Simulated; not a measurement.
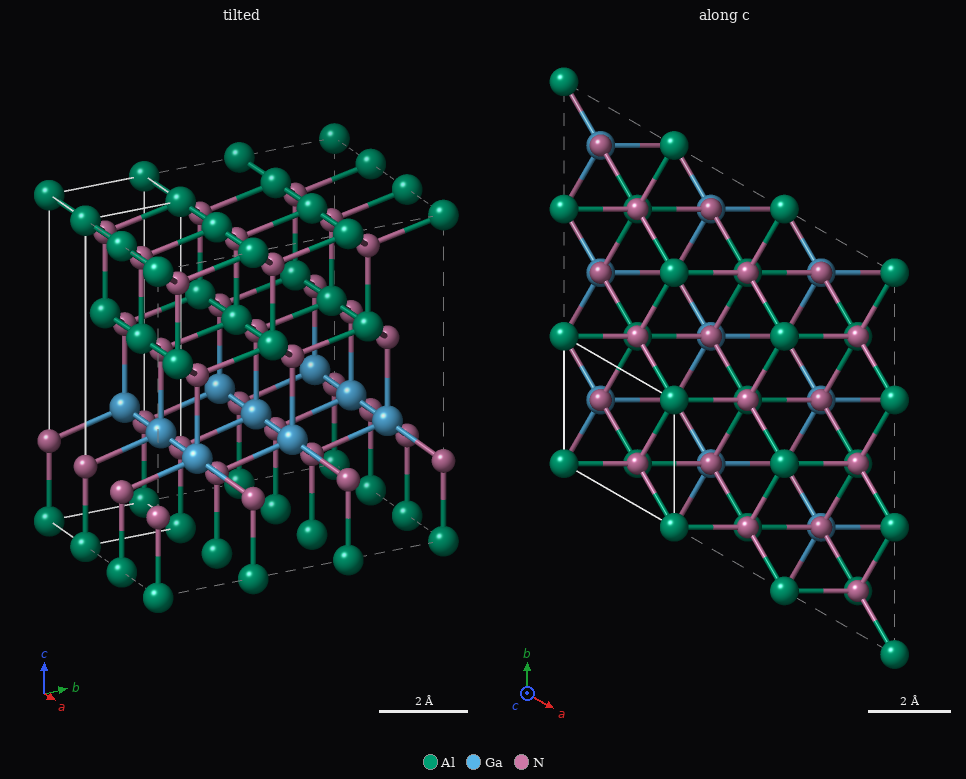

A ball-and-stick rendering, viewed slightly off an axis and along the c axis. The picture spans 3×3×1 cells, one conventional unit cell being drawn with solid lines.

Al2GaN3, space group P3m1 (No. 156), a = 3.12 Å, b = 3.12 Å, c = 7.64 Å, α = 90.00°, β = 90.00°, γ = 120.00°.

All computed values are from difference of finished runs, DFT, HSE06, plane waves, PAW. Settings: plane waves up to 420 eV.

Q: Metal or not?

A: An insulator at this level, with a gap of 4.25 eV.

Origin of the cell: a structure type filled with these elements by a generator (whether the compound takes this form wasn't checked). Earlier steps of the study, as a rule a relaxation of our own, may have changed the cell and positions, so they can lie some per cent off the listed ones. It was run through an electronic-structure code as a DFT input.
